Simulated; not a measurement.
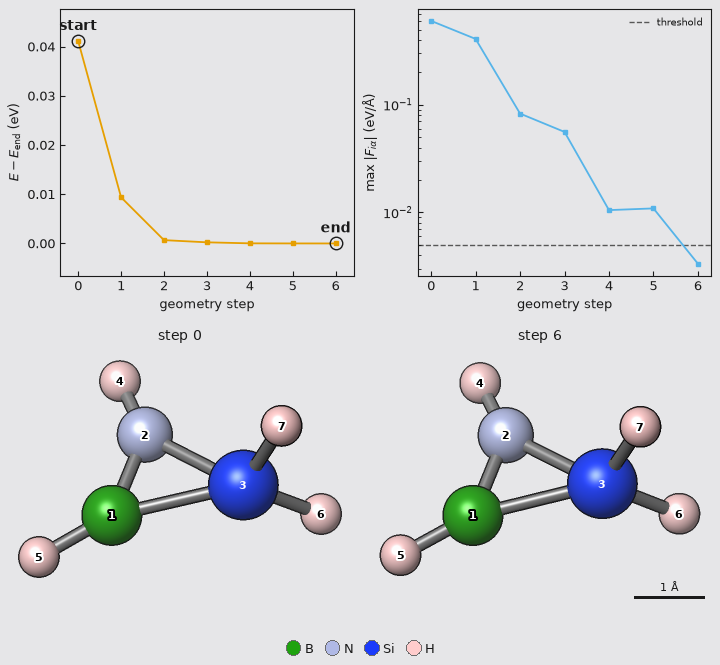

First and last geometry of a relaxation of BSiNH$_{4}$, with the history of the run. The picture is a ball-and-stick view, seen at a tilt.

Computed with RKS PBE0-D4/def2-TZVP. (force threshold 0.005 eV/Å; at most 200 steps)

> Did the run converge, and what did it change?

It converged. After 6 geometry steps the energy has fallen by 0.041 eV. Largest force component: 0.6 eV/Å at the start, 0.0033 eV/Å at the end. The atom that moves furthest after the best rigid fit is H5 (0.036 Å). Largest moves by element: H 0.036 Å, Si 0.029 Å, N 0.017 Å, B 0.016 Å. Near-neighbour distances that change, for instance: N2–Si3 1.800 → 1.756 Å, B1–Si3 1.955 → 1.929 Å, B1–H5 1.208 → 1.188 Å, Si3–H6 1.505 → 1.486 Å. Bond angles that change, for instance: Si3–B1–H5 159.8° → 162.0°.

Time and hardware: the PBE0-D4/def2-TZVP run behind this (7 atoms in its input) took 14 s on 2 threads of Arm Neoverse V1. The host was shared, so the time is rough. The program was a development build.
